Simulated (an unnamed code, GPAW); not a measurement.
# A Ga chain with one Sn atom in line: relaxation, then transmission at several levels, part 2 of 4

Wanted: T(E) of a Ga chain with one Sn atom in line at a relaxed geometry in two programs, beside the unrelaxed structure.

GPAW 26.7.0 and the unnamed code; unnamed-code plane waves; relaxation of the junction with the lead ends held (the session's first sound run).

So far. Step 2 (Relaxing the atoms): The relaxation lowered the energy of the cell by 0.481 eV.

### 3. Plane waves, PBE

Plane waves give the reference curve, free of the bias of atom-centred orbitals.

This step: unnamed-code plane waves; Landauer transmission by layers, zero bias (unnamed code).

File input.yaml:

```yaml
crystal:
  lattice:
    - [9.0, 0.0, 0.0]
    - [0.0, 9.0, 0.0]
    - [0.0, 0.0, 33.323]
  atoms:
    - { symbol: Ga, position: [0.5, 0.5, 0.0382618612] }
    - { symbol: Ga, position: [0.5, 0.5, 0.1147855835] }
    - { symbol: Ga, position: [0.5, 0.5, 0.1913093059] }
    - { symbol: Ga, position: [0.5, 0.5, 0.2678330282] }
    - { symbol: Ga, position: [0.5937224178, 0.4518534788, 0.3454449454] }
    - { symbol: Ga, position: [0.5015455631, 0.4936670747, 0.4232129008] }
    - { symbol: Sn, position: [0.6050437539, 0.4651846753, 0.4985475451] }
    - { symbol: Ga, position: [0.5027663052, 0.5013627039, 0.5737575389] }
    - { symbol: Ga, position: [0.5993625066, 0.4807352437, 0.652499239] }
    - { symbol: Ga, position: [0.5, 0.5, 0.7321669718] }
    - { symbol: Ga, position: [0.5, 0.5, 0.8086906941] }
    - { symbol: Ga, position: [0.5, 0.5, 0.8852144165] }
    - { symbol: Ga, position: [0.5, 0.5, 0.9617381388] }
kpoints:
  mp_grid: { grid: [1, 1, 3] }
hamiltonian:
  xc: pbe
scf:
  occupations: { method: fermi_dirac, width: 0.1 }
output:
  transmission:
    leads: [[0, 1]]
    e_range: [-2, 2]
    de: 0.025
    kmesh: [1, 1]
    reduced_basis: true
  write_potential: true
  write_density: true
  volumetric_format: npy
  elf: true
```

On the command line:

```console
$ dft run input.yaml --threads 4 --pin off --max-ram 8192MiB --backend cpu --events-out ev --progress --plain --runs-dir out
```

Numbers of over 12 decimals in the logs are rounded to 6 here.

Output:

```text
[...]
Crystal: 13 atoms, lattice volume = 2699.163 Å³
Basis set: ecut = 420 eV, 52723 PW (Γ)
Bands: 102, of which v1, the nominal top of the filled ones, is band 85 counted from 1 (84 counted from 0)
Symmetry: 1 space group operations
[...]
k-points: 2 of 3 (time reversal used)
[...]
SCF iter   1: F=—  HF=-51404.244018 eV  |F-HF|=—  |Δ(HF+E_count)|=         —  Δρ=1.92e-3  dr2=1.08e0  ethr=1.77e-3  ⟨swp⟩=6.0  Hψ=829  notcnv=0
[...]
SCF iter  10: F=-51404.176733 eV  HF=-51404.176733 eV  |F-HF|=2.80e-8  |Δ(HF+E_count)|=  5.02e-10  Δρ=6.92e-7  dr2=4.17e-8  ethr=5.88e-11  ⟨swp⟩=3.0  Hψ=416  notcnv=0
SCF 1 converged in 10 iterations: F = -51404.176733 eV  dr2 = 4.17e-8
[...]
transmission: 42 of 252 steps passed
transmission: 84 of 252 steps passed
[...]
transmission: 252 of 252 steps passed
WARN: The output density's exchange-correlation potential varies sharply where the density is thin. Do not read a vacuum level from v_tot or v_xc, or from such a field of the output density. On a cell that repeats whose density bears no net charge and no dipole along the vacuum's axis use v_es (v_loc + v_h of the components); under efield.dipole_correction with no amplitude use v_es + v_field, which holds any externa [...]
SCF converged after 10 iterations
Free energy (F): -51404.176733 eV
[...]
Internal energy: -51403.458847 eV  (E = F + TS)
E sigma→0 (E₀):  -51403.817790 eV
Entropy (-TS):   -0.717886 eV (-55.222 meV/atom)
Fermi energy:    -2.524786 eV
[...]
--- Band table (eV) ---
  k-point 0: bands = [... 81 lower, -2.7832, -2.6910, -2.6351, -2.5921, -2.5011, -2.4622, -2.2810, -2.1683, ... 13 higher]
  k-point 1: bands = [... 81 lower, -2.7791, -2.7272, -2.6922, -2.5548, -2.5318, -2.3677, -2.2708, -2.1021, ... 13 higher]
--- Transmission ---
  basis      : 717 plane waves across, 42 finite elements along
  points     : 1, standing for a mesh of 1 x 1
  filling    : by the input's occupations and mesh, since the crystals that have channels conduct as metals do. If one of these is a semiconductor, that mesh has misplaced its level
  energies   : 161 from -2.000000 to 2.000000 eV about the Fermi level, 0.025000 eV apart; the leads are filled to 0.000000 eV, and channels, transmission and decay are at 0.000000 eV
  crystal 0  : Ga1, at the sites [0, 1], period 2.5500 Å, over 20.40 Å; its Hamiltonian steps by up to 35.3 meV: too much for a lead, lay more layers or, if its atoms are ordered, name the step of that order
    offset         : up to 0.0000 Å between an atom of the period and one for which it stands
    filled         : 34.6 meV over the level at which it is neutral
    channels       : 3.000000e0 a spin
    conductance    : 2.8696e14 S/m² at 300 K; may be off by some 0.0 % by where its bands' edges are placed, 0.0 % from the distance to neutral
  junction   : crystal 0 to crystal 0, 0.70 to 31.47 Å
    transmission   : 9.983563e-1 a spin
    error estimate : 1.619817e-4 a spin from the reduction of the transverse basis, at the most 9.433563e-4 at -0.250000 eV
    conductance    : 9.5935e13 S/m² at 300 K (9.5934e13 on every other energy)
    error estimate : 0.0 % from the energy spacing and 0.0 % from band edges of the leads and from resonances (wavevectors taken as independent; lower de), 0.0 % from the reduction of the transverse basis, 1.1 % from the steps of its leads' Hamiltonians or their offsets (lay more layers), 0.3 % from the distance to neutral
    resistance     : 6.9389e-3 Ω µm² beyond half of each lead's own
```

It took 61 s on 4 threads of Intel Xeon Platinum 8488C (Sapphire Rapids), shared host; peak memory 2.9 GiB; 3.4 min of CPU time.

The column dr2 measures how far the density is from self-consistency, as an energy; F and HF (Harris–Foulkes) agree once it is small.

Numbers from this step:

| Item | Value |
| --- | --- |
| free energy | -51404.1767 eV |
| lead level | 0 eV from the Fermi level |
| transmission at the Fermi level (one spin) | 0.9984 |
| open channels of the lead at the Fermi level (one spin) | 3 |
| step of the potential along the lead | 35.3 meV |
| offset of the lead | 0 Å |
| filling of the lead less its bulk value, in size | 34.6 meV |
| conductance | 1.003 G₀ |

One spin. Transmission, zone mean against energy, zero at the Fermi level:

```csv
energy (eV),"transmission, zone mean"
-2.0000,0.0676
-1.7500,0.0483
-1.5000,0
-1.2500,0.0734
-1.0000,0.0940
-0.7500,0.367
-0.5000,0.851
-0.2500,1.43
0.0000,0.998
0.2500,1.15
0.5000,1.62
0.7500,2.07
1.0000,2.42
1.2500,2.59
1.5000,2.68
1.7500,2.73
2.0000,2.77
```

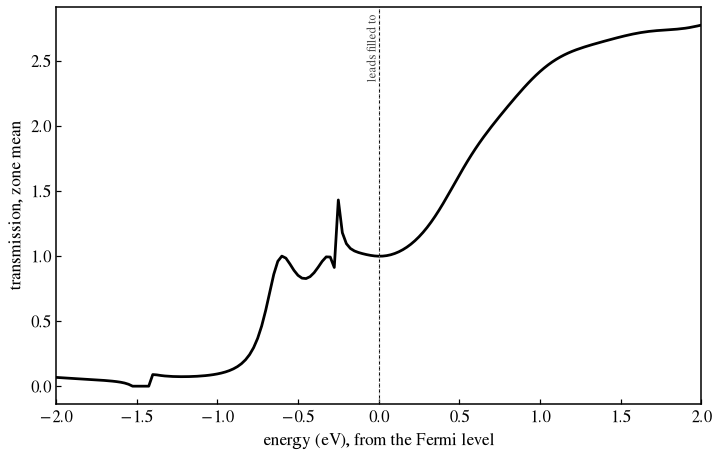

Transmission, zone mean, plotted against energy.

One spin. Open channels, zone mean against energy, zero at the Fermi level:

```csv
energy (eV),"open channels, zone mean"
-2.0000,1
-1.7500,1
-1.5000,0
-1.2500,1
-1.0000,1
-0.7500,1
-0.5000,1
-0.2500,3
0.0000,3
0.2500,3
0.5000,3
0.7500,3
1.0000,3
1.2500,3
1.5000,3
1.7500,3
2.0000,3
```

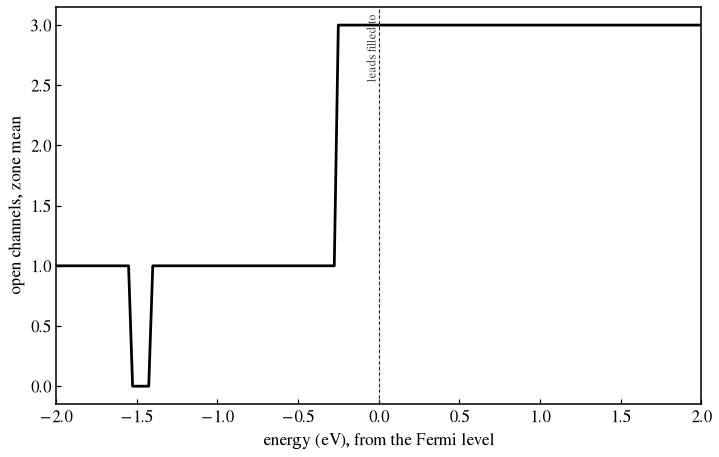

Open channels, zone mean, plotted against energy.

Crystal 0, spin -, k parallel (0, 0); distinct values, listed up to 1.5 1/Å. Table of Im kz of the slowest decaying states by energy, zero at the Fermi level:

```
energy (eV)  decay 1 (Å⁻¹)  decay 2 (Å⁻¹)  decay 3 (Å⁻¹)  decay 4 (Å⁻¹)
     -2.000          0.643          0.644           1.14           1.27
     -1.500        0.00465          0.545          0.546           1.08
     -1.000          0.422          0.423           1.01           1.16
     -0.500          0.238          0.240          0.947           1.10
      0.000          0.873           1.04           1.15           1.15
      0.500          0.793          0.973           1.10           1.10
      1.000          0.704          0.902           1.04           1.04
      1.500          0.602          0.826          0.972          0.975
      2.000          0.480          0.741          0.901          0.907
```

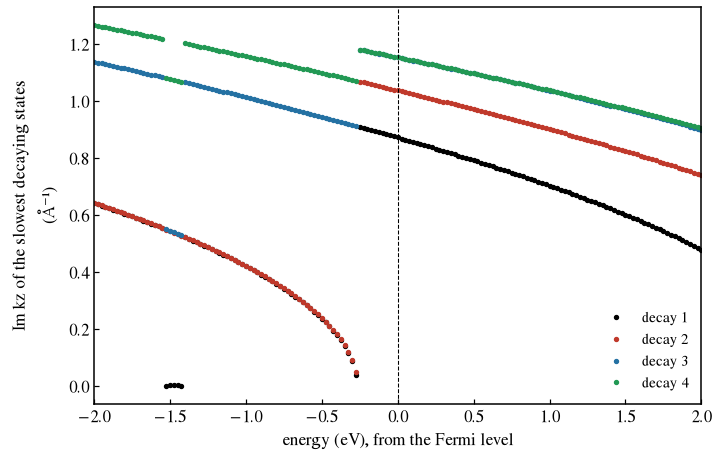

Im kz of the slowest decaying states against energy.

Crystal 0, spin -, k parallel (0, 0). Re kz of states that move upwards against energy, zero at the Fermi level:

| energy (eV) | channel 1 (Å⁻¹) | channel 2 (Å⁻¹) | channel 3 (Å⁻¹) |
| --- | --- | --- | --- |
| -2.0000 | 1.18 | - | - |
| -1.7500 | 1.20 | - | - |
| -1.5000 | - | - | - |
| -1.2500 | -1.21 | - | - |
| -1.0000 | -1.18 | - | - |
| -0.7500 | -1.16 | - | - |
| -0.5000 | -1.14 | - | - |
| -0.2500 | -1.11 | 0.0597 | 0.0682 |
| 0.0000 | -1.09 | 0.256 | 0.258 |
| 0.2500 | -1.07 | 0.357 | 0.359 |
| 0.5000 | -1.04 | 0.436 | 0.438 |
| 0.7500 | -1.02 | 0.504 | 0.505 |
| 1.0000 | -1.000 | 0.564 | 0.565 |
| 1.2500 | -0.978 | 0.618 | 0.619 |
| 1.5000 | -0.957 | 0.669 | 0.670 |
| 1.7500 | -0.936 | 0.716 | 0.717 |
| 2.0000 | -0.916 | 0.761 | 0.762 |

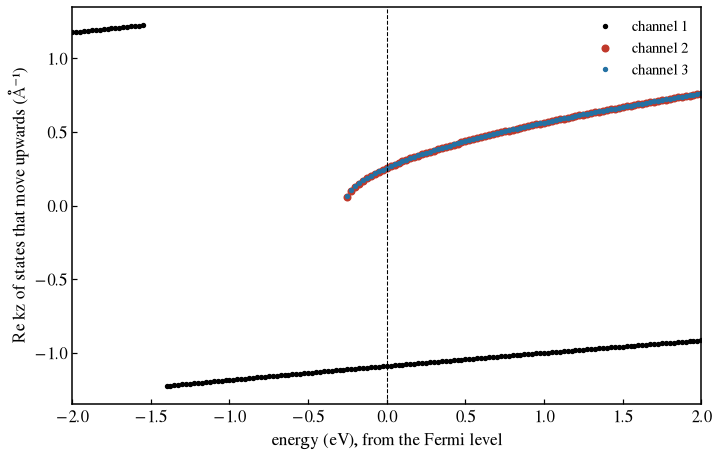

Re kz of states that move upwards against energy.

The electrostatic potential energy of an electron (with the applied field's), less the Fermi level, planar mean oscillates, so the rows of the table below give means over windows of 2.52 Å about each position, cut where the curve ends. Its maxima inside the range that stand out by 2 % of the span (Å: eV): 2.5: 3.63, 5.0: 3.62, 7.6: 3.53, 10.2: 3.48, 12.9: 3.56, 15.3: 3.73, 16.6: 3.36, 17.9: 3.73, 20.4: 3.54, 23.1: 3.48, 25.8: 3.52, 28.3: 3.62, 30.8: 3.63. Its minima: 1.3: 2.62, 3.9: 2.62, 6.4: 2.58, 8.9: 2.48, 11.6: 2.45, 14.1: 2.66, 16.1: 3.10, 17.2: 3.09, 19.1: 2.65, 21.8: 2.41, 24.4: 2.46, 27.0: 2.58, 29.5: 2.62, 32.0: 2.62.

Table of electrostatic potential energy of an electron (with the applied field's), less the Fermi level, planar mean by z; means over each step:

```
z (Å)  electrostatic potential energy of an electron (with the applied field's), less the Fermi level, planar mean (eV)
 1.26                                                                                                              3.09
 3.78                                                                                                              3.10
 6.30                                                                                                              3.06
 8.82                                                                                                              2.97
11.34                                                                                                              2.95
13.86                                                                                                              3.12
16.38                                                                                                              3.34
18.90                                                                                                              3.14
21.42                                                                                                              2.93
23.94                                                                                                              2.95
26.46                                                                                                              3.04
28.98                                                                                                              3.10
31.50                                                                                                              3.10
```

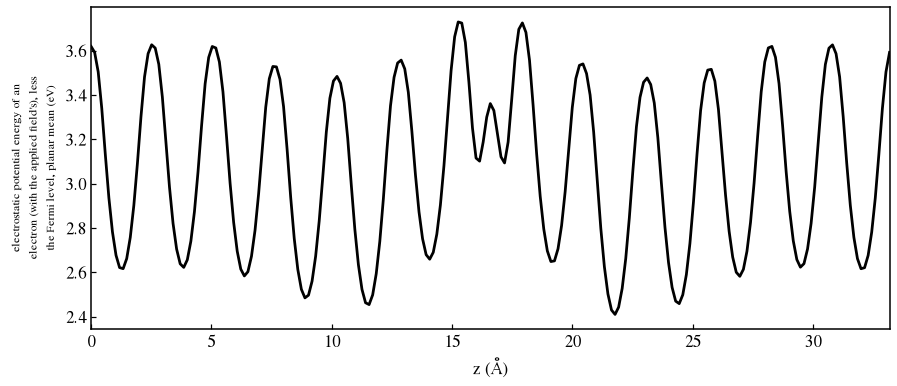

Electrostatic potential energy of an electron (with the applied field's), less the Fermi level, planar mean, plotted against z.

The valence density, planar mean oscillates, so the rows of the table below give means over windows of 2.52 Å about each position, cut where the curve ends. Its maxima inside the range that stand out by 2 % of the span (Å: e/Å³): 1.3: 0.210, 3.9: 0.215, 6.4: 0.216, 8.9: 0.213, 11.6: 0.213, 14.1: 0.214, 16.6: 0.161, 19.1: 0.216, 21.8: 0.214, 24.4: 0.213, 27.0: 0.216, 29.5: 0.215, 32.0: 0.210. Its minima: 2.5: 0.0138, 5.0: 0.0139, 7.7: 0.0137, 10.2: 0.0130, 12.7: 0.0129, 15.3: 0.0175, 17.9: 0.0176, 20.4: 0.0125, 23.1: 0.0121, 25.6: 0.0136, 28.3: 0.0139, 30.8: 0.0137.

The valence density, planar mean by z; means over each step:

| z (Å) | valence density, planar mean (e/Å³) |
| --- | --- |
| 1.26 | 0.0635 |
| 3.78 | 0.0636 |
| 6.30 | 0.0636 |
| 8.82 | 0.0634 |
| 11.34 | 0.0630 |
| 13.86 | 0.0636 |
| 16.38 | 0.0680 |
| 18.90 | 0.0645 |
| 21.42 | 0.0627 |
| 23.94 | 0.0628 |
| 26.46 | 0.0635 |
| 28.98 | 0.0635 |
| 31.50 | 0.0634 |

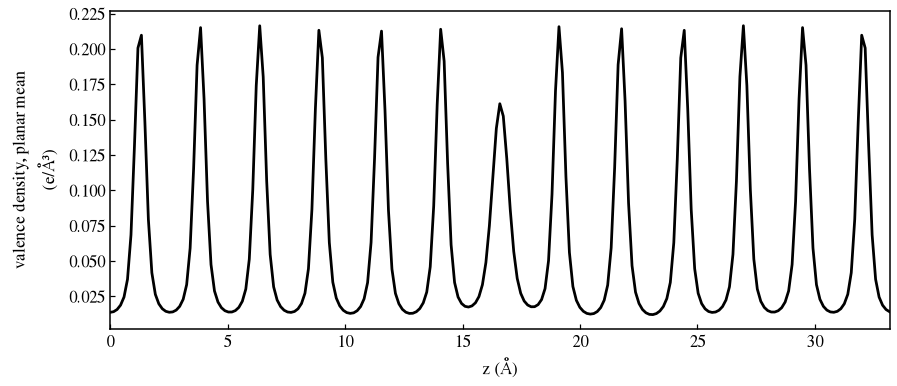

Valence density, planar mean, plotted against z.

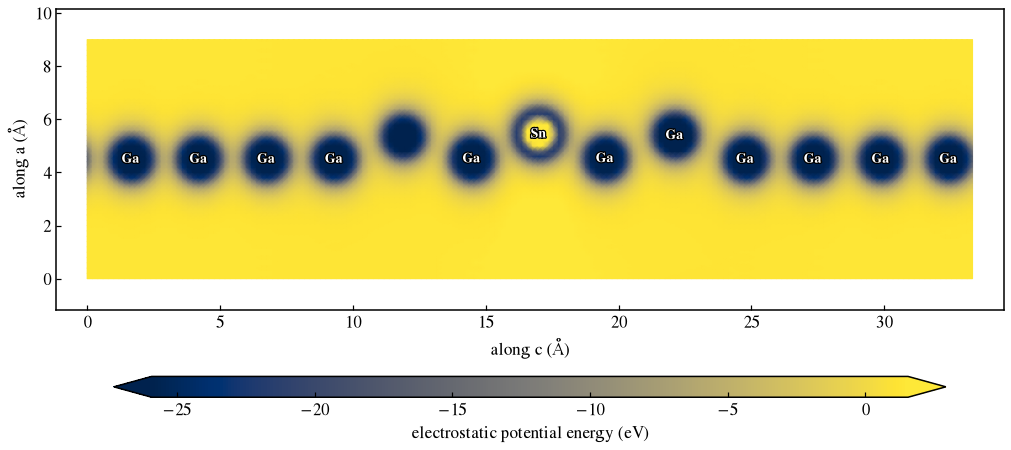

Electrostatic potential energy in the ca plane at fractional y = 0.481, with atoms of Ga and Sn within 0.2 Å of it. With pseudopotentials it is smooth inside the atoms' cores, unlike the true potential.

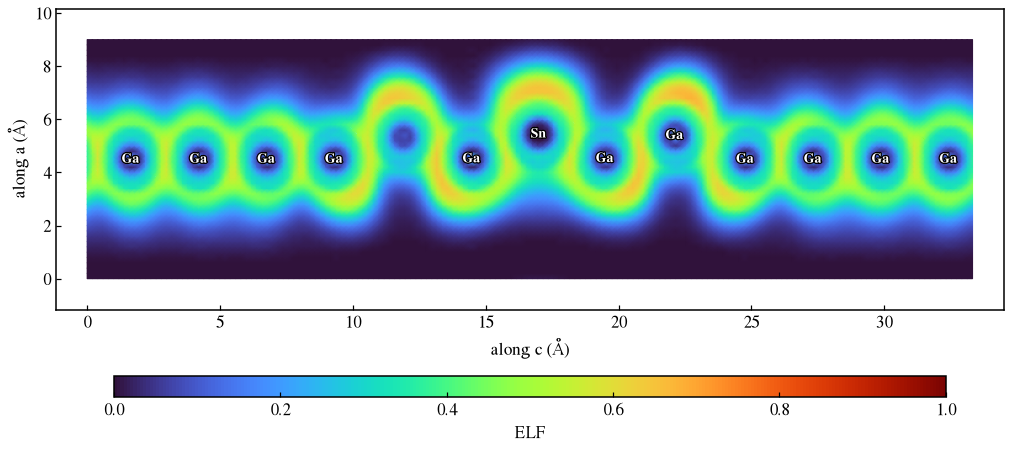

ELF in the ca plane at fractional y = 0.481, with atoms of Ga and Sn within 0.2 Å of it. It is the smooth field of the valence electrons, not physical close to the nuclei.

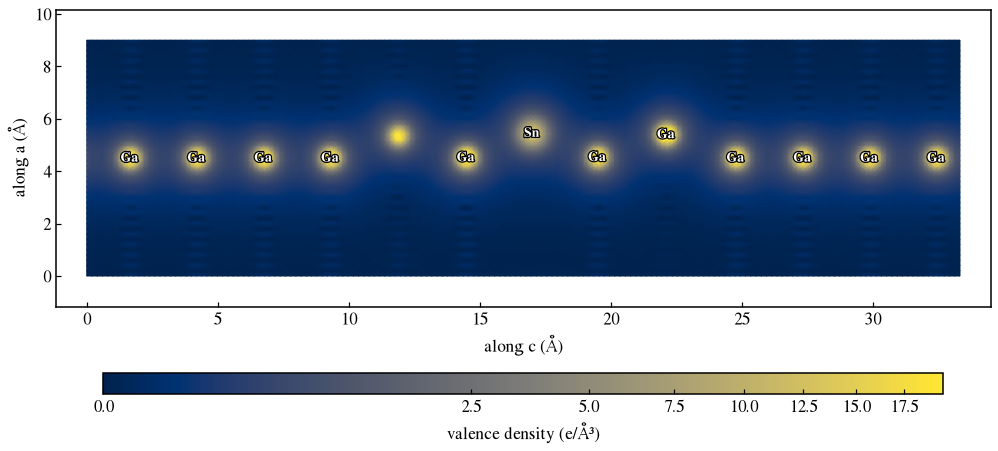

Valence density in the ca plane at fractional y = 0.481, with atoms of Ga and Sn within 0.2 Å of it. It is the smooth field of the valence electrons, not physical close to the nuclei. The colour scale is stretched toward low values.

T at the Fermi level is 0.998; the potential still steps by 35.3 meV from one lead period to the next, more than the program accepts for a lead, so the cell is too short for a firm reference, and the program's own error estimates apply.

[end of part 2 of 4]

[Logs are printed without paths, hosts, clocks, repeated set-up lines and the standing remarks that a program may print on its own settings, such as how far it seeks lower states.]

[Hosts, paths, dates, database ids (printed as entryN), source tags and the programs' standing remarks are cut or masked in the printed files.]
